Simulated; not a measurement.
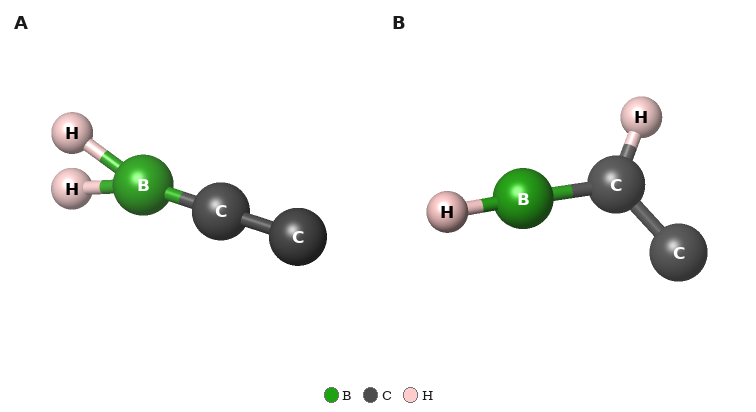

2 stationary structures of one formula. State: charge +1, singlet. Geometries: PBE0-D4/def2-TZVP. Electronic energies: RHF-CCSD(T) (frozen core)/def2-TZVPP, without zero-point energy. No frequency run is at hand to confirm each as a minimum.

Which is lowest in energy, and by how much?

B is lowest (Cs); A lies 67.3 kcal/mol above it.

Give E(B) − E(A) in kcal/mol at these levels too: RHF-CCSD(T) (frozen core)/def2-TZVPP; PBE0-D4/def2-TZVP; r2SCAN-D4/def2-TZVPP; PBE-D4/def2-TZVPP; PBE0-D4/def2-TZVPP; B3LYP-D4/def2-TZVPP; ωB97M-V/def2-TZVPP.

```tsv
level	E(B) − E(A) (kcal/mol)
RHF-CCSD(T) (frozen core)/def2-TZVPP	−67.3
PBE0-D4/def2-TZVP	−68.5
r2SCAN-D4/def2-TZVPP	−64.6
PBE-D4/def2-TZVPP	−59.4
PBE0-D4/def2-TZVPP	−68.4
B3LYP-D4/def2-TZVPP	−67.0
ωB97M-V/def2-TZVPP	−73.9
```

Run times: 14 timed runs behind this (inputs of 5 atoms) took 0.65 to 7 s of wall time each (median 1.5 s), on 2 threads of Arm Neoverse V2. The hosts were shared, and the program was a development build.
